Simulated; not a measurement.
**C12H28Al2Cl2 ((iPr2Al-mu-Cl)2): density, localisation and related maps**

The calculation's input:

```
crystal:
  periodic: [false, false, false]
  atoms:
    - {symbol: Al, position_ang: [1.344054, -0.669248, -0.296118]}
    - {symbol: C, position_ang: [2.176090, -1.476970, 1.292964]}
    - {symbol: C, position_ang: [3.443009, -0.714495, 1.709237]}
    - {symbol: C, position_ang: [2.478039, -2.963892, 1.050031]}
    - {symbol: C, position_ang: [2.051915, -0.798789, -2.129509]}
    - {symbol: C, position_ang: [1.643035, -2.141141, -2.761902]}
    - {symbol: C, position_ang: [1.722692, 0.370027, -3.065419]}
    - {symbol: Cl, position_ang: [0.756019, 1.535048, 0.227301]}
    - {symbol: Al, position_ang: [-1.482873, 0.884084, 0.420675]}
    - {symbol: C, position_ang: [-2.536785, 1.803876, -0.960345]}
    - {symbol: C, position_ang: [-1.967024, 1.704360, -2.379887]}
    - {symbol: C, position_ang: [-2.767668, 3.268653, -0.553376]}
    - {symbol: C, position_ang: [-1.957019, 0.781717, 2.326550]}
    - {symbol: C, position_ang: [-3.377951, 0.212275, 2.476187]}
    - {symbol: C, position_ang: [-0.958138, 0.018000, 3.203199]}
    - {symbol: Cl, position_ang: [-0.924627, -1.258397, -0.325814]}
    - {symbol: H, position_ang: [1.446579, -1.406500, 2.122894]}
    - {symbol: H, position_ang: [4.209114, -0.726018, 0.912341]}
    - {symbol: H, position_ang: [3.235277, 0.342270, 1.949432]}
    - {symbol: H, position_ang: [3.912609, -1.166014, 2.603400]}
    - {symbol: H, position_ang: [2.929113, -3.438021, 1.942109]}
    - {symbol: H, position_ang: [1.571248, -3.541965, 0.800567]}
    - {symbol: H, position_ang: [3.196123, -3.104310, 0.221816]}
    - {symbol: H, position_ang: [3.154131, -0.821891, -1.984805]}
    - {symbol: H, position_ang: [1.917274, -3.009786, -2.137733]}
    - {symbol: H, position_ang: [0.552224, -2.189864, -2.928833]}
    - {symbol: H, position_ang: [2.125005, -2.285844, -3.746864]}
    - {symbol: H, position_ang: [2.202449, 0.241306, -4.053623]}
    - {symbol: H, position_ang: [2.053343, 1.341624, -2.661586]}
    - {symbol: H, position_ang: [0.636145, 0.446562, -3.245426]}
    - {symbol: H, position_ang: [-3.523592, 1.292966, -0.951917]}
    - {symbol: H, position_ang: [-1.843808, 0.658329, -2.706832]}
    - {symbol: H, position_ang: [-2.622501, 2.204483, -3.117052]}
    - {symbol: H, position_ang: [-0.977177, 2.188757, -2.449765]}
    - {symbol: H, position_ang: [-3.240141, 3.362960, 0.439921]}
    - {symbol: H, position_ang: [-3.422190, 3.792382, -1.275026]}
    - {symbol: H, position_ang: [-1.818491, 3.833903, -0.520286]}
    - {symbol: H, position_ang: [-1.978704, 1.836877, 2.674268]}
    - {symbol: H, position_ang: [-3.705680, 0.209157, 3.532632]}
    - {symbol: H, position_ang: [-3.433047, -0.834555, 2.125584]}
    - {symbol: H, position_ang: [-4.127474, 0.788796, 1.906503]}
    - {symbol: H, position_ang: [-0.886330, -1.041450, 2.899083]}
    - {symbol: H, position_ang: [0.057331, 0.445071, 3.148770]}
    - {symbol: H, position_ang: [-1.261608, 0.025683, 4.266663]}
basis:
  gaussian: {orbitals: def2-TZVP, fitting: {mean_field: def2-universal-jkfit}, initial_orbitals: start.molden}
hamiltonian: {xc: pbe0, dispersion: d4}
scf: {omitted_lower_state_checks: [starts]}
output: {orbitals: {seedname: orbitals}}
```

Launched as:

```sh
dft run in.yaml --threads 2 --pin off --events-out ev --progress --plain --max-ram 32768MiB --backend cuda --devices 0, --max-vram 18GiB
```

Geometry: r2SCAN-D4/def2-SVP.

All numbers below come from RKS PBE0-D4/def2-TZVP.

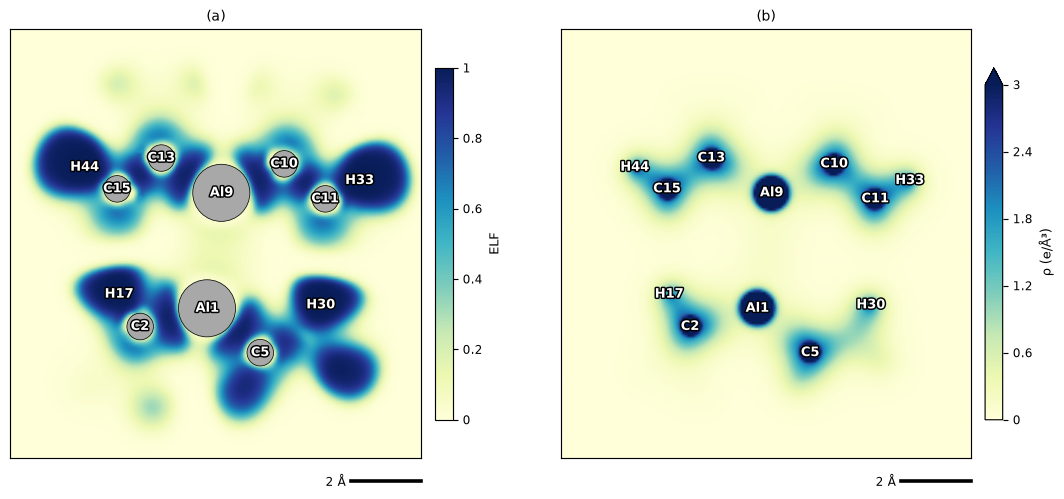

Figure 1. (a) ELF; (b) electron density on the plane of atoms C10, Al9 and C13. Grey discs cover the atomic cores in the ELF map.

Q: Read the bonding off the picture.

A:
- Atoms in the plane: Al, C and H.
- C–C (1.53 Å): ρ at the midpoint is about 1.6 e/Å³; the ELF peaks at about 0.95 between the atoms; a covalent bond.
- C–Al (1.97 Å): ρ is about 0.73 e/Å³ halfway; the ELF peaks at about 0.95 between the atoms, as expected for a shared but strongly polarised pair.
- C–H (1.11 Å): ρ at the midpoint is about 1.9 e/Å³; the ELF climbs to about 1 towards the hydrogen, as it does in any bond to H: an ordinary covalent bond to hydrogen.

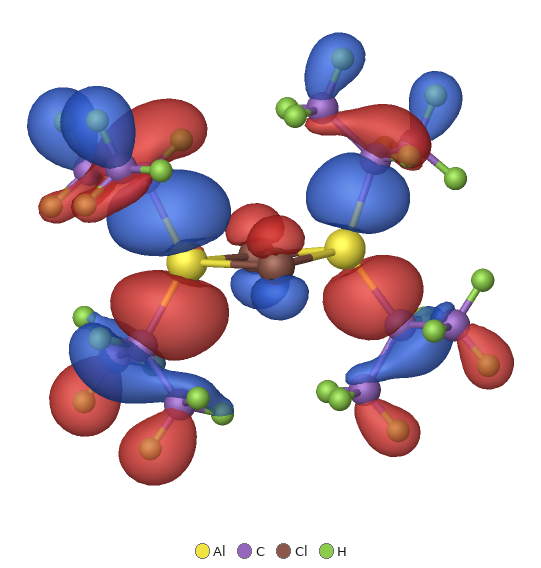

Figure 2. The HOMO at ±0.06 Å⁻³ᐟ² (blue and red are the two phases), seen across its widest extent.

Q: What is the character of this orbital?

A: Its weight (Hirshfeld) is mainly on C2 (about 15 %), C5 (about 15 %), Al1 (about 10 %), C13 (about 5 %) and C10 (about 5 %). Its energy is −6.76 eV.

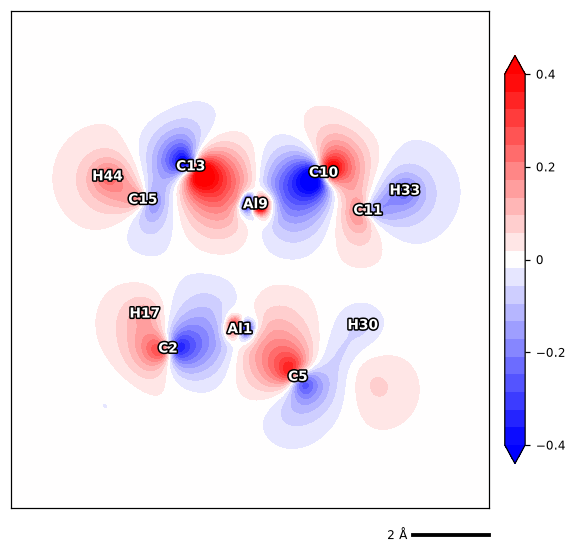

Figure 3. The HOMO−1 on the plane of atoms C10, Al9 and C13 (values in Å⁻³ᐟ²; the overall sign is arbitrary).

Q: Describe this orbital and give its energy.

A: It lies mainly on C10 (about 15 %), C13 (about 15 %), Al9 (about 10 %), C5 (about 5 %) and C2 (about 5 %). Its energy is −6.86 eV.

The PBE0-D4/def2-TZVP single point behind this (44 atoms in its input) took 4.7 s (wall time) on one NVIDIA H100 GPU, with 2 threads of AMD EPYC 7R13. The host and GPU were shared, and the program was a development build.
